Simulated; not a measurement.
## Single-point calculation, with input and output: SiHF₂

SiHF₂, multiplicity 2, computed with MP2/def2-SVP, UHF.

The geometry was optimised with PBE0/def2-SVP.

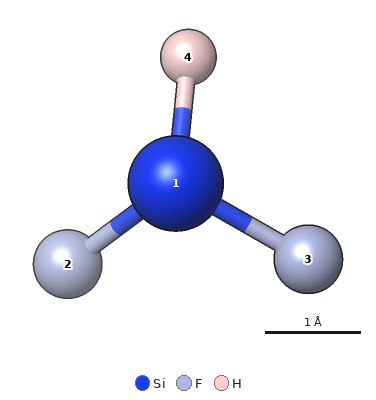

**Figure 1.** The structure as given in the input (ball-and-stick view, seen at a tilt; atoms are numbered from 1 in the order of the input).

## Input
```yaml
crystal:
  periodic: [false, false, false]
  atoms:
    - {symbol: Si, position_ang: [0.327684, -0.773506, 0.181670]}
    - {symbol: F, position_ang: [1.941842, -0.667539, 0.226381]}
    - {symbol: F, position_ang: [-0.046589, -1.793940, -1.017233]}
    - {symbol: H, position_ang: [-0.130836, -1.388116, 1.471483]}
basis:
  gaussian:
    orbitals: def2-SVP
total_charge: 0
magnetization:
  spin_polarized: true
  initial_magnetization: 1
correlation:
  method: mp2
  frozen_orbitals: {F: 1, H: 0, Si: 5}
```

Command:
```bash
dft run input.yaml --threads 1 --pin off --max-ram 3480MiB --events-out events.jsonl --progress --plain --runs-dir runs
```

## Log
```
Functional definition: HF
  name "HF"
  exchange = exact_x
  correlation = 0
474 factors; integrals over basis functions are off by at most 1.1e-3 eV
mean field evaluation 1: about -13282.4445 eV, gradient 2.3e1 eV
mean field evaluation 2: about -13282.4458 eV, gradient 2.3e1 eV
mean field evaluation 4: about -13284.7218 eV, gradient 1.9e0 eV
mean field evaluation 8: about -13284.7744 eV, gradient 1.9e-3 eV
mean field -13284.77435962 eV, -488.2064529724 hartree, gradient 1.6e-6 eV, S^2 0.753893; 0 other end points of the search recorded, 0 dependent functions left out
7 core orbitals not correlated: weight in the atoms' cores, before any rotation towards them, 1.000 or more for the frozen orbitals, at most 0.000 for the correlated occupied ones
reference -13284.77435962 eV, -488.2064529724 hartree; 10, 9 occupied and 34, 35 virtual orbitals, 474 factors
second order -12.23299055 eV of doubles, -0.00000000 eV of singles
Total energy: -13297.00735017 eV, -488.6560070834 hartree
```

## Key numbers

```json
{"quantity": "outcome", "value": "converged"}
{"quantity": "total energy", "value": "−488.656007 hartree"}
{"quantity": "SCF energy", "value": "−488.206453 hartree"}
{"quantity": "MP2 energy", "value": "−488.656007 hartree"}
{"quantity": "correlation energy", "value": "−0.449554 hartree"}
{"quantity": "basis functions", "value": "51"}
{"quantity": "⟨S²⟩", "value": "0.754"}
{"quantity": "SCF solution under orbital rotations", "value": "stable"}
{"quantity": "hardware", "value": "1 thread of Arm Neoverse V1, 24 GiB of memory available, shared host"}
{"quantity": "peak memory", "value": "0.087 GiB"}
```

Run time: the run behind this (4 atoms in its input) took 0.36 s on one thread of Arm Neoverse V1. The machine was shared, and the program was a development build.
